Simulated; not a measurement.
Run report: Ir$_{3}$Rh, geometry relaxation

The run: geometry relaxation of Ir$_{3}$Rh (4 atoms in the cell). Method and program: DFT PBE, scalar-relativistic, plane waves, PAW, no spin polarisation.

The structure was made by a generator, so it may or may not be a known phase.

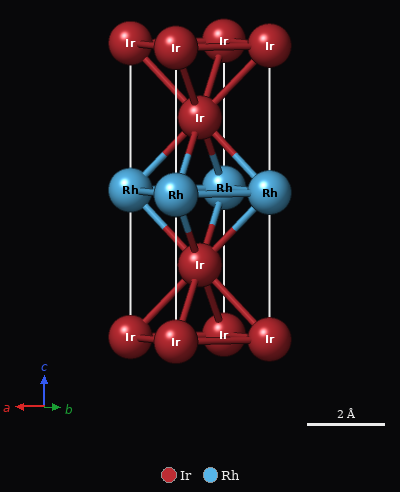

Figure 1. The input geometry (ball-and-stick view of the cell of the calculation, seen at an oblique angle).

Input:
```yaml
crystal:
  lattice:
    - [2.7296279757, 0.0, 0.0]
    - [0.0, 2.7296279757, 0.0]
    - [0.0, 0.0, 7.7224021916]
  atoms:
    - { symbol: Ir, position: [0.0, 0.0, 0.0] }
    - { symbol: Ir, position: [0.5, 0.5, 0.7509785145] }
    - { symbol: Ir, position: [0.5, 0.5, 0.2490214855] }
    - { symbol: Rh, position: [0.0, 0.0, 0.5] }
basis:
  ecutwfc: 420
kpoints:
  mp_grid: { grid: [16, 16, 6] }
hamiltonian:
  xc: pbe
scf:
  occupations: { method: fermi_dirac, width: 0.15 }
output:
  forces: true
  stress: true
  eigenvalues: true
relax:
  adjacent_minimum: "off"
  f_tol: 0.001
  max_steps: 60
  cell: { stress_tol: 0.01 }
```

Machine: 1 thread of Arm Neoverse V2, 24 GiB of memory available, shared host.

Run as:
```bash
dft run input.yaml --threads 1 --pin off --max-ram 2560MiB --backend cpu --events-out ev --progress --plain --runs-dir out
```

The program's output:
```
band count auto-derived: 42 (N_el = 68.0; filled up to band 34; 41 by the electrons, moments and atoms)
Engine: dft, aarch64-unknown-linux-gnu
Pseudopotentials: kind: paw
Pseudopotential: Ir, paw, valence charge 17, recommended cutoff 420 eV (normal), Ir.paw
Pseudopotential: Rh, paw, valence charge 17, recommended cutoff 420 eV (normal), Rh.paw
Functional definition: PBE
  parameter kappa = 0.804
  parameter beta = 0.06672455060314922
  exchange = pbe_x(kappa = kappa, mu = beta*pi^2/3)
  correlation = pbe_c(beta = beta)
Crystal: 4 atoms, lattice volume = 57.539 Å³
Basis set: ecut = 420 eV, 1149 PW (Γ), exchange–correlation on 40×40×108 points (8 copies of the dense FFT grid, shifted against one another)
Bands: 42, of which v1, the nominal top of the filled ones, is band 34 counted from 1 (33 counted from 0)
Symmetry: 16 space group operations
Space group: P4/mmm (ITA 123), of the structure as read, at distance tolerance 3.9e-5 Å
k-points: 180 of 1536
Non-local potential: Ir, projectors of the file, l = 0: 3, l = 1: 2, l = 2: 2, l = 3: 1
Non-local potential: Rh, projectors of the file, l = 0: 3, l = 1: 2, l = 2: 2, l = 3: 1
PAW form: soft (Blöchl's): semilocal exchange-correlation on the pseudo side does not see the compensation charge
PAW one-centre angular grid: Ir, 590 points (default); XC on 64 Gauss nodes
PAW one-centre angular grid: Rh, 590 points (default); XC on 64 Gauss nodes
Initial density: superposition of atomic densities (neutral atoms: chi_scale 0, normalization atom), corrected by the library's trained network
Initial wavefunctions: pseudopotential atomic-orbital guess
Functional: x = pbe(κ = 0.804, μ = 0.2195149727645171), c = pbe(β = 0.06672455060314922)
SCF iter   1: F=—  HF=-42209.011074 eV  |F-HF|=—  |Δ(HF+E_count)|=         —  Δρ=5.59e-3  dr2=3.65e-2  ethr=1.77e-3  ⟨swp⟩=5.8  Hψ=25261  notcnv=0
preconditioner: auto → Kerker (q_TF=auto, 2.805 Å⁻¹)  [metal: Δε(μ)=0.000 eV  Ē_g=7.614 eV  σ=0.150 eV  W_gap=0.00  n_scr=18 (ndim 8)  ℏωp=29.4 eV  f_vac=0.000  D(μ)=4.36/eV (n_scr^D=56)]
SCF iter   2: F=—  HF=-42209.014684 eV  |F-HF|=—  |Δ(HF+E_count)|=   3.61e-3  Δρ=2.93e-3  dr2=1.18e-2  ethr=5.37e-5  ⟨swp⟩=1.1  Hψ=9059  notcnv=0
SCF iter   3: F=—  HF=-42209.015475 eV  |F-HF|=—  |Δ(HF+E_count)|=   7.91e-4  Δρ=3.54e-4  dr2=5.48e-4  ethr=1.73e-5  ⟨swp⟩=1.0  Hψ=7542  notcnv=0
SCF iter   4: F=—  HF=-42209.015443 eV  |F-HF|=—  |Δ(HF+E_count)|=   3.19e-5  Δρ=1.37e-4  dr2=4.42e-5  ethr=8.06e-7  ⟨swp⟩=1.0  Hψ=7545  notcnv=0
SCF iter   5: F=—  HF=-42209.015455 eV  |F-HF|=—  |Δ(HF+E_count)|=   1.23e-5  Δρ=3.36e-5  dr2=1.28e-6  ethr=6.51e-8  ⟨swp⟩=1.8  Hψ=8923  notcnv=0
SCF iter   6: F=-42209.015455 eV  HF=-42209.015455 eV  |F-HF|=2.33e-8  |Δ(HF+E_count)|=   5.77e-8  Δρ=7.62e-6  dr2=3.89e-8  ethr=1.47e-10  ⟨swp⟩=5.5  Hψ=27638  notcnv=0
SCF 1 converged in 6 iterations: F = -42209.015455 eV  dr2 = 3.89e-8
  greatest PAW one-centre occupation: 1.000 electrons in one spin orbital (limit 2), on the Ir atom at site 0 (counted from 0), in its partial waves of l = 0
relax step   1: F+E_penalty+E_count = -42209.01545541 eV  Δ(F+E_penalty+E_count) = +0.000e0 eV  max|allowed force component| = 7.464e-3 eV/Å  Δτ_max = 0.0000 Å  P = +0.678 GPa  Ω = 57.539 Å³  (6 SCF iters, dr2 threshold 1.00e-7 eV, accepted)
Crystal: 4 atoms, lattice volume = 57.872 Å³
Initial density: handed on by an earlier stage of this run
Initial wavefunctions: those handed on with the density
iter 1 solved again at ethr=1.88e-6 eV; its pass at ethr=3.10e-3 eV (dr2=1.28e-3 eV) is discarded
SCF iter   1: F=—  HF=-42209.014781 eV  |F-HF|=—  |Δ(HF+E_count)|=         —  Δρ=8.67e-4  dr2=1.29e-3  ethr=1.88e-6  ⟨swp⟩=2.8  Hψ=31713  notcnv=0
preconditioner: auto → Kerker (q_TF=auto, 2.803 Å⁻¹)  [metal: Δε(μ)=0.004 eV  Ē_g=7.560 eV  σ=0.150 eV  W_gap=0.01  n_scr=18 (ndim 8)  ℏωp=29.3 eV  f_vac=0.000  D(μ)=4.41/eV (n_scr^D=56)]
SCF iter   2: F=—  HF=-42209.014733 eV  |F-HF|=—  |Δ(HF+E_count)|=   4.83e-5  Δρ=4.11e-4  dr2=3.64e-4  ethr=1.88e-6  ⟨swp⟩=1.0  Hψ=7560  notcnv=0
SCF iter   3: F=—  HF=-42209.014729 eV  |F-HF|=—  |Δ(HF+E_count)|=   3.68e-6  Δρ=6.45e-5  dr2=1.52e-5  ethr=5.36e-7  ⟨swp⟩=1.0  Hψ=7560  notcnv=0
SCF iter   4: F=—  HF=-42209.014728 eV  |F-HF|=—  |Δ(HF+E_count)|=   1.19e-6  Δρ=1.50e-5  dr2=8.75e-7  ethr=2.23e-8  ⟨swp⟩=1.0  Hψ=7561  notcnv=0
iter 5 did not close the SCF: its close was put off for the readings that it lacked (scf_convergence_deferred on its scf_iter line)
SCF iter   5: F=-42209.014728 eV  HF=-42209.014728 eV  |F-HF|=2.74e-8  |Δ(HF+E_count)|=   5.88e-8  Δρ=4.04e-6  dr2=3.24e-8  ethr=1.29e-9  ⟨swp⟩=1.2  Hψ=7621  notcnv=0
SCF iter   6: F=-42209.014728 eV  HF=-42209.014728 eV  |F-HF|=1.26e-9  |Δ(HF+E_count)|=   1.56e-9  Δρ=1.51e-6  dr2=1.79e-9  ethr=4.77e-11  ⟨swp⟩=1.9  Hψ=21581  notcnv=0
SCF 2 converged in 6 iterations: F = -42209.014728 eV  dr2 = 1.79e-9
relax step   2: F+E_penalty+E_count = -42209.01472807 eV  Δ(F+E_penalty+E_count) = +7.273e-4 eV  max|allowed force component| = 2.206e-2 eV/Å  Δτ_max = 0.0007 Å  P = -1.177 GPa  Ω = 57.872 Å³  energy of the carried Pulay correction = -1.854e-4 eV  (6 SCF iters, dr2 threshold 4.00e-7 eV, rejected (line search))
Crystal: 4 atoms, lattice volume = 57.660 Å³
iter 1 solved again at ethr=7.52e-7 eV; its pass at ethr=3.10e-3 eV (dr2=5.11e-4 eV) is discarded
SCF iter   1: F=—  HF=-42209.015656 eV  |F-HF|=—  |Δ(HF+E_count)|=         —  Δρ=5.45e-4  dr2=5.07e-4  ethr=7.52e-7  ⟨swp⟩=2.7  Hψ=31105  notcnv=0
preconditioner: auto → Kerker (q_TF=auto, 2.804 Å⁻¹)  [metal: Δε(μ)=0.005 eV  Ē_g=7.595 eV  σ=0.150 eV  W_gap=0.01  n_scr=18 (ndim 8)  ℏωp=29.3 eV  f_vac=0.000  D(μ)=4.38/eV (n_scr^D=56)]
SCF iter   2: F=—  HF=-42209.015638 eV  |F-HF|=—  |Δ(HF+E_count)|=   1.83e-5  Δρ=2.61e-4  dr2=1.45e-4  ethr=7.46e-7  ⟨swp⟩=1.0  Hψ=7560  notcnv=0
SCF iter   3: F=—  HF=-42209.015631 eV  |F-HF|=—  |Δ(HF+E_count)|=   6.32e-6  Δρ=4.08e-5  dr2=6.10e-6  ethr=2.13e-7  ⟨swp⟩=1.0  Hψ=7560  notcnv=0
SCF iter   4: F=—  HF=-42209.015645 eV  |F-HF|=—  |Δ(HF+E_count)|=   1.34e-5  Δρ=9.60e-6  dr2=3.48e-7  ethr=8.97e-9  ⟨swp⟩=1.0  Hψ=7561  notcnv=0
SCF iter   5: F=—  HF=-42209.015645 eV  |F-HF|=—  |Δ(HF+E_count)|=   2.22e-8  Δρ=2.55e-6  dr2=1.31e-8  ethr=5.12e-10  ⟨swp⟩=1.2  Hψ=7618  notcnv=0
SCF iter   6: F=—  HF=-42209.015645 eV  |F-HF|=—  |Δ(HF+E_count)|=  6.69e-10  Δρ=9.39e-7  dr2=6.66e-10  ethr=1.93e-11  ⟨swp⟩=1.6  Hψ=8336  notcnv=0
SCF iter   7: F=—  HF=-42209.015645 eV  |F-HF|=—  |Δ(HF+E_count)|=  2.18e-11  Δρ=1.70e-7  dr2=2.63e-11  ethr=1.00e-12  ⟨swp⟩=2.0  Hψ=8761  notcnv=0
SCF iter   8: F=—  HF=-42209.015645 eV  |F-HF|=—  |Δ(HF+E_count)|=  1.46e-11  Δρ=6.17e-8  dr2=3.68e-12  ethr=1.00e-12  ⟨swp⟩=1.0  Hψ=7560  notcnv=0
SCF iter   9: F=-42209.015645 eV  HF=-42209.015645 eV  |F-HF|=0.00e0  |Δ(HF+E_count)|=  7.28e-12  Δρ=1.29e-8  dr2=8.66e-14  ethr=1.00e-12  ⟨swp⟩=4.1  Hψ=26179  notcnv=0
SCF 3 converged in 9 iterations: F = -42209.015645 eV  dr2 = 8.66e-14
relax step   3: F+E_penalty+E_count = -42209.01564466 eV  Δ(F+E_penalty+E_count) = -1.892e-4 eV  max|allowed force component| = 5.910e-4 eV/Å  Δτ_max = 0.0001 Å  P = -0.005 GPa  Ω = 57.660 Å³  energy of the carried Pulay correction = -6.782e-5 eV  (9 SCF iters, accepted)
Initial wavefunctions: pseudopotential atomic-orbital guess (no wavefunctions were taken with the density)
iter 1 solved again at ethr=3.02e-8 eV; its pass at ethr=3.10e-3 eV (dr2=2.05e-5 eV) is discarded
SCF iter   1: F=—  HF=-42209.015704 eV  |F-HF|=—  |Δ(HF+E_count)|=         —  Δρ=7.20e-6  dr2=5.48e-9  ethr=3.02e-8  ⟨swp⟩=3.3  Hψ=43623  notcnv=0
preconditioner: auto → Kerker (q_TF=auto, 2.804 Å⁻¹)  [metal: Δε(μ)=0.004 eV  Ē_g=7.595 eV  σ=0.150 eV  W_gap=0.01  n_scr=18 (ndim 8)  ℏωp=29.3 eV  f_vac=0.000  D(μ)=4.38/eV (n_scr^D=56)]
SCF iter   2: F=—  HF=-42209.015717 eV  |F-HF|=—  |Δ(HF+E_count)|=   1.34e-5  Δρ=3.80e-6  dr2=1.29e-9  ethr=8.06e-12  ⟨swp⟩=3.0  Hψ=16498  notcnv=0
SCF iter   3: F=—  HF=-42209.015717 eV  |F-HF|=—  |Δ(HF+E_count)|=  1.38e-10  Δρ=5.44e-7  dr2=6.10e-11  ethr=1.89e-12  ⟨swp⟩=3.0  Hψ=13744  notcnv=0
SCF iter   4: F=—  HF=-42209.015717 eV  |F-HF|=—  |Δ(HF+E_count)|=  7.28e-12  Δρ=1.03e-7  dr2=3.79e-12  ethr=1.00e-12  ⟨swp⟩=1.0  Hψ=7560  notcnv=0
iter 5 did not close the SCF: its close was put off for the readings that it lacked (scf_convergence_deferred on its scf_iter line)
SCF iter   5: F=-42209.015717 eV  HF=-42209.015717 eV  |F-HF|=0.00e0  |Δ(HF+E_count)|=  1.46e-11  Δρ=3.71e-8  dr2=7.05e-13  ethr=1.00e-12  ⟨swp⟩=1.0  Hψ=7560  notcnv=0
iter 6 did not close the SCF: its close was put off for the readings that it lacked (scf_convergence_deferred on its scf_iter line)
SCF iter   6: F=-42209.015717 eV  HF=-42209.015717 eV  |F-HF|=7.28e-12  |Δ(HF+E_count)|=  7.28e-12  Δρ=6.38e-9  dr2=6.92e-14  ethr=1.00e-12  ⟨swp⟩=1.0  Hψ=7560  notcnv=0
iter 7 did not close the SCF: its close was put off for the readings that it lacked (scf_convergence_deferred on its scf_iter line)
SCF iter   7: F=-42209.015717 eV  HF=-42209.015717 eV  |F-HF|=1.46e-11  |Δ(HF+E_count)|=  7.28e-12  Δρ=1.65e-9  dr2=6.13e-15  ethr=1.00e-12  ⟨swp⟩=1.0  Hψ=7560  notcnv=0
iter 8 did not close the SCF: its close was put off for the readings that it lacked (scf_convergence_deferred on its scf_iter line)
SCF iter   8: F=-42209.015717 eV  HF=-42209.015717 eV  |F-HF|=2.18e-11  |Δ(HF+E_count)|=  1.46e-11  Δρ=3.73e-10  dr2=7.40e-17  ethr=1.00e-12  ⟨swp⟩=1.0  Hψ=7560  notcnv=0
SCF iter   9: F=-42209.015717 eV  HF=-42209.015717 eV  |F-HF|=2.18e-11  |Δ(HF+E_count)|=    0.00e0  Δρ=1.32e-10  dr2=1.32e-17  ethr=1.00e-12  ⟨swp⟩=1.0  Hψ=15896  notcnv=0
SCF 4 converged in 9 iterations: F = -42209.015717 eV  dr2 = 1.32e-17
relax step   4: F+E_penalty+E_count = -42209.01571692 eV  Δ(F+E_penalty+E_count) = -7.226e-5 eV  max|allowed force component| = 5.915e-4 eV/Å  Δτ_max = 0.0000 Å  P = -0.007 GPa  Ω = 57.660 Å³  stress off target by 7.08e-3 GPa  SCF on the basis re-selected at this cell (its energy is not comparable with the rows above)  (9 SCF iters)
```

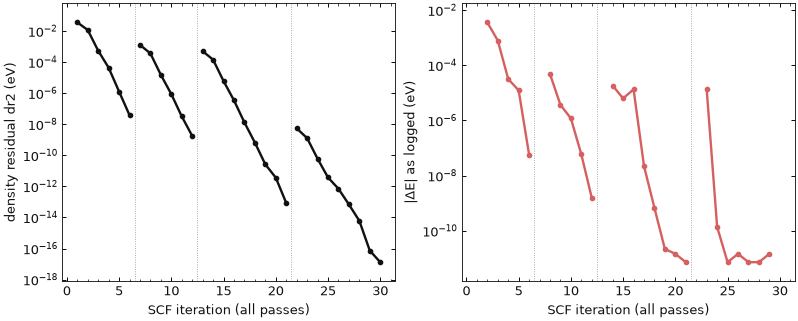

Figure 2. Convergence of the self-consistent field: density residual dr2 and size of the energy change against the SCF iteration. The dotted lines part the SCF passes of the relaxation: geometry steps, rejected trials and re-solves on a re-selected basis. The passes take 6, 6, 9 and 9 iterations.

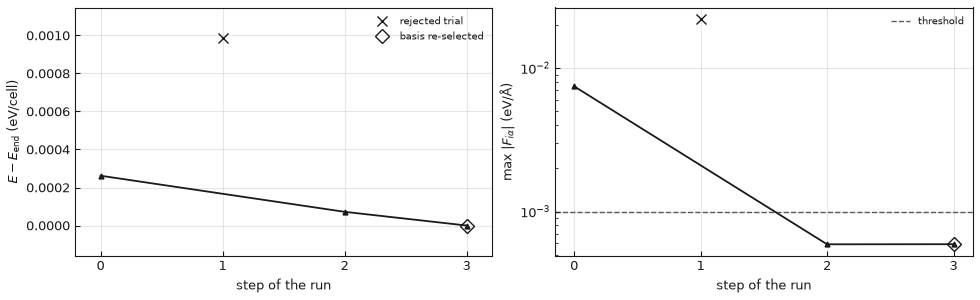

Figure 3. Progress of the relaxation, step by step (the first geometry is step 0 here and step 1 in the log). The atoms keep their places relative to the cell (all moves are under 0.005 Å). Over 2 geometry steps the energy falls by 0.2 meV per cell of the calculation. The largest force component goes from 0.0075 to 0.00059 eV/Å. Pressure: 0.68 GPa at the start and −0.01 GPa at the end. The line search rejected the trial step at point 1 (counted from 0) and went back. A last SCF at the same geometry on a re-selected plane-wave basis shifts the energy by −0.1 meV per cell of the calculation.

```
basis re-selected at this cell: Δ(F+E_penalty+E_count) = -7.226e-5 eV, ΔP = -0.002 GPa vs the last step (what re-selecting the basis moved, of the pressure what is left beyond the Pulay correction that the steps carried, after the strain that the cell walked since its last selection, with what the two solves' SCF thresholds leave and, on support functions, any second-order correction that the steps lacked; it is no measure of the basis error at this ecutwfc). This SCF's stress stands 7.08e-3 GPa from its target on what of the cell is left free (relax.cell.stress_tol is 1.00e-2 GPa) and its largest allowed force component is 5.92e-4 eV/Å (relax.f_tol is 1.00e-3 eV/Å): within both
SCF converged after 9 iterations
Free energy (F): -42209.015717 eV
Harris-Foulkes:  -42209.015717 eV  (|F-HF|=2.18e-11)
Internal energy: -42208.690049 eV  (E = F + TS)
E sigma→0 (E₀):  -42208.852883 eV
Entropy (-TS):   -0.325668 eV (-81.417 meV/atom)
Fermi energy:    24.143016 eV
--- Per-component energies (eV) ---
  E_band       = -378.508896
  E_kinetic    = 2439.676953
  E_local      = -4876.422611  (includes V_loc(G=0)·N_el)
  E_nonlocal   = 572.165780
  E_hartree    = 1815.124581
  E_xc         = -1025.109388
  E_vxc        = -1177.937040  (∫ρ·V_xc dr)
  E_paw        = -31256.799534  (= ΣΔE_a)
  E_vpaw       = -966.242171  (= ΣTr[D̂ρ^β])
  E_aug_tail   = 0.001029  (compensation charges beyond the density's cutoff)
  E_ewald      = -9877.326860
  E_smearing   = -0.325668  (= −TS)
  E_closure    = 0.000000  (closes the sum)
  Σ components = -42209.015717   (vs F -42209.015717, Δ=0.00e0)
--- Forces (eV/Å), atoms counted from 1 ---
  atom   1  Ir     0.00000000     0.00000000     0.00000000
  atom   2  Ir     0.00000000     0.00000000     0.00059153
  atom   3  Ir     0.00000000     0.00000000    -0.00059153
  atom   4  Rh     0.00000000     0.00000000     0.00000000
  max |Σ_I F_I| component: 1.97e-31 eV/Å
--- Stress (GPa, compression-positive) ---
       -0.007079       0.000000       0.000000
        0.000000      -0.007079       0.000000
        0.000000       0.000000      -0.006051
  P = ⅓ Tr σ = -0.0067 GPa (-0.067 kbar)
--- Band table (eV; the first three rows and the last of 180) ---
  k-point 0: bands = ["-68.6657", "-68.4637", "-68.4596", "-54.7218", "-25.7220", "-25.3799", "-25.3799", "-25.3468", "-25.1852", "-25.1441", "-25.1441", "-25.1036", "-25.1036", "-22.6197", "-22.4172", "-22.4172", "13.8237", "16.4438", "16.5898", "17.3095", "17.8092", "18.6548", "19.0444", "20.6220", "20.6220", "20.7001", "21.4604", "21.5593", "22.4076", "22.4076", "22.5616", "22.5616", "23.0646", "23.0710", "23.7621", "24.1047", "24.9659", "25.4803", "25.4803", "26.2439", "34.9090", "35.9641"]
  k-point 1: bands = ["-68.6657", "-68.4637", "-68.4596", "-54.7218", "-25.7212", "-25.3799", "-25.3799", "-25.3503", "-25.1824", "-25.1447", "-25.1447", "-25.1031", "-25.1031", "-22.6198", "-22.4172", "-22.4172", "13.8990", "16.1072", "16.7177", "17.3394", "17.8489", "18.4434", "19.2893", "20.6335", "20.6723", "20.6723", "21.6497", "21.7790", "21.9496", "21.9496", "22.9897", "23.0853", "23.0853", "23.0916", "23.6473", "24.2249", "24.9332", "25.3350", "25.3350", "25.8205", "35.4541", "36.2073"]
  k-point 2: bands = ["-68.6657", "-68.4638", "-68.4595", "-54.7218", "-25.7195", "-25.3797", "-25.3797", "-25.3571", "-25.1771", "-25.1459", "-25.1459", "-25.1021", "-25.1021", "-22.6200", "-22.4172", "-22.4172", "14.0907", "15.6201", "16.8175", "17.4134", "17.8550", "18.1831", "19.6478", "20.4548", "20.8161", "20.8161", "21.5141", "21.5141", "22.0102", "22.5172", "22.7601", "23.1708", "23.4637", "23.7096", "23.7096", "24.4172", "24.8070", "24.8448", "24.9448", "24.9448", "36.8284", "36.8815"]
  k-point 179: bands = ["-68.6213", "-68.4236", "-68.4236", "-54.6605", "-25.7708", "-25.7708", "-25.4988", "-25.4988", "-25.4765", "-25.4079", "-25.4079", "-25.2656", "-25.2650", "-22.7093", "-22.7093", "-22.5710", "17.1129", "17.2780", "17.6272", "17.7160", "17.7160", "18.1813", "18.3302", "18.3302", "22.3050", "22.3050", "22.5405", "22.5405", "23.6761", "23.9282", "23.9373", "24.0983", "24.8604", "25.5731", "25.7668", "25.7674", "29.2788", "29.2788", "30.0397", "30.0397", "32.8483", "32.8549"]
--- Relaxed structure (3 steps of the walk, 2 accepted, 1 SCFs on fresh bases) ---
  F+E_penalty+E_count = -42209.01571692 eV   max|allowed force component| = 5.915e-4 eV/Å   (the final SCF, on the basis selected at the relaxed cell)
  cell:  # Å, volume = 57.6603 Å³
    - [2.7317040304845395, -3.404323653707946e-35, 0.0]
    - [-3.404323653707946e-35, 2.7317040304845395, 0.0]
    - [0.0, 0.0, 7.726980988856728]
  atoms:
    - { symbol: Ir, position: [-4.685392533635179e-36, -2.756113255079517e-37, 0.0] }
    - { symbol: Ir, position: [0.5, 0.5, 0.7509622393143204] }
    - { symbol: Ir, position: [0.5, 0.5, 0.2490377606856794] }
    - { symbol: Rh, position: [7.441505788714696e-36, -1.3780566275397585e-36, 0.49999999999999994] }
```

Trajectory as extended XYZ (Å, eV, eV/Å), 4 frames, from step=1 to step=4:
```
4
Lattice="2.7296 0.0000 0.0000 0.0000 2.7296 0.0000 0.0000 0.0000 7.7224" Properties=species:S:1:pos:R:3:forces:R:3 step=1 energy=-42209.01546 pressure_GPa=0.68
Ir    0.0000    0.0000    0.0000    0.0000   0.0000   0.0000
Ir    1.3648    1.3648    5.7994    0.0000   0.0000  -0.0075
Ir    1.3648    1.3648    1.9230    0.0000   0.0000   0.0075
Rh    0.0000    0.0000    3.8612    0.0000   0.0000   0.0000
4
Lattice="2.7352 0.0000 0.0000 0.0000 2.7352 0.0000 0.0000 0.0000 7.7354" Properties=species:S:1:pos:R:3:forces:R:3 step=2 energy=-42209.01473 pressure_GPa=-1.18 accepted=F
Ir    0.0000    0.0000    0.0000    0.0000   0.0000   0.0000
Ir    1.3676    1.3676    5.8084    0.0000   0.0000   0.0221
Ir    1.3676    1.3676    1.9270    0.0000   0.0000  -0.0221
Rh    0.0000    0.0000    3.8677    0.0000   0.0000   0.0000
4
Lattice="2.7317 0.0000 0.0000 0.0000 2.7317 0.0000 0.0000 0.0000 7.7270" Properties=species:S:1:pos:R:3:forces:R:3 step=3 energy=-42209.01564 pressure_GPa=-0.00
Ir    0.0000    0.0000    0.0000    0.0000   0.0000   0.0000
Ir    1.3659    1.3659    5.8027    0.0000   0.0000   0.0006
Ir    1.3659    1.3659    1.9243    0.0000   0.0000  -0.0006
Rh    0.0000    0.0000    3.8635    0.0000   0.0000   0.0000
4
Lattice="2.7317 0.0000 0.0000 0.0000 2.7317 0.0000 0.0000 0.0000 7.7270" Properties=species:S:1:pos:R:3:forces:R:3 step=4 energy=-42209.01572 pressure_GPa=-0.01
Ir    0.0000    0.0000    0.0000    0.0000   0.0000   0.0000
Ir    1.3659    1.3659    5.8027    0.0000   0.0000   0.0006
Ir    1.3659    1.3659    1.9243    0.0000   0.0000  -0.0006
Rh    0.0000    0.0000    3.8635    0.0000   0.0000   0.0000
```

Results in brief:

| quantity | value |
| --- | --- |
| outcome | converged |
| space group (tolerance 0.01 Å) | P4/mmm (123) |
| electrons treated | 68 |
| free energy | −42209.0157 eV |
| Fermi energy | 24.143 eV |
| gap on the k-point mesh | none (metallic) |
| pressure | −0.01 GPa |
| final volume | 57.66 Å³ |
| largest force (length of the vector) at the end | 0.001 eV/Å |
| final cell | a = 2.732 Å, b = 2.732 Å, c = 7.727 Å, α = 90.00°, β = 90.00°, γ = 90.00° |
| wall time | 90 s |
| peak memory | 0.57 GiB |

Remarks:

Spin–orbit coupling is left out, which matters for Ir.
